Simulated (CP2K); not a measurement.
# Pyrrole: bond lengths and angles

Pyrrole (C₄H₅N), its geometry optimised with PBE in CP2K. Hydrogen atoms carry no label.

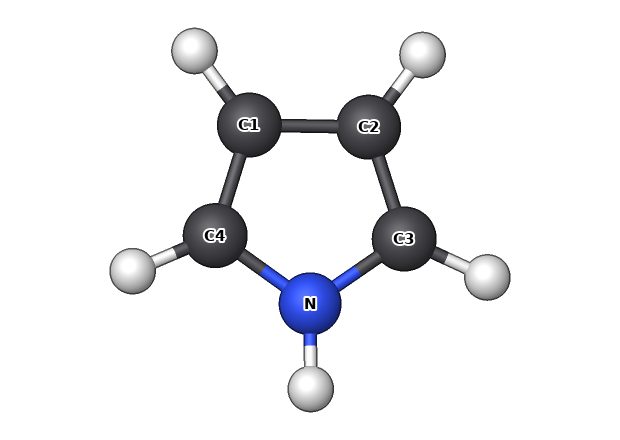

All atoms other than hydrogen lie in one plane, to within 0.01 Å. Among the bonds without hydrogen the shortest is a C–N bond with 1.378 Å, the longest a C–C bond with 1.426 Å.

| bond | length (Å) |
| --- | --- |
| C1–C2 | 1.426 |
| C1–C4 | 1.384 |
| C2–C3 | 1.384 |
| C3–N | 1.378 |
| N–C4 | 1.378 |

| angle | degrees |
| --- | --- |
| C2–C1–C4 | 107.5 |
| C1–C2–C3 | 107.5 |
| C2–C3–N | 107.4 |
| C3–N–C4 | 110.1 |
| C1–C4–N | 107.4 |

Run time: 40 s on 4 threads of Arm Neoverse V2, shared host (CP2K, relaxation, PBE, C4H5N, 10 atoms, basis TZV2P-MOLOPT).
